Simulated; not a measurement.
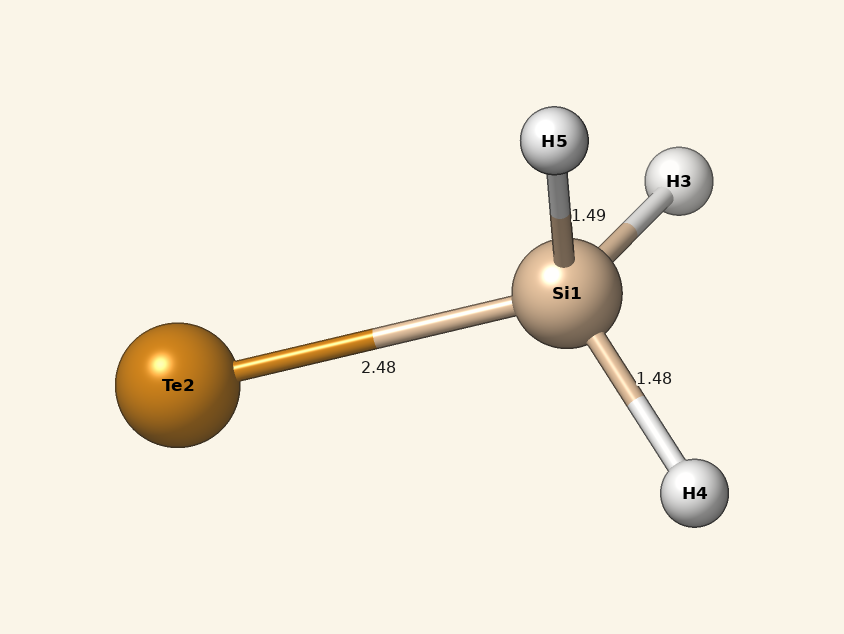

Bond lengths are marked in Å; every bond is drawn as one stick. The species is neutral and a spin doublet. The geometry was computed by an optimisation with PBE0-D4/def2-TZVP.

Question: Assign a bond order to each marked bond.

Answer: Si1–Te2 single; Si1–H4 single; Si1–H5 single. This is one Lewis structure.

Question: Give the structure as SMILES.

Answer: [SiH3][Te]

Run time: the PBE0-D4/def2-TZVP relaxation behind this (5 atoms in its input) took 35 s (wall time) on 2 threads of AMD EPYC 7R13. The host was shared with other jobs. The program was a development build.
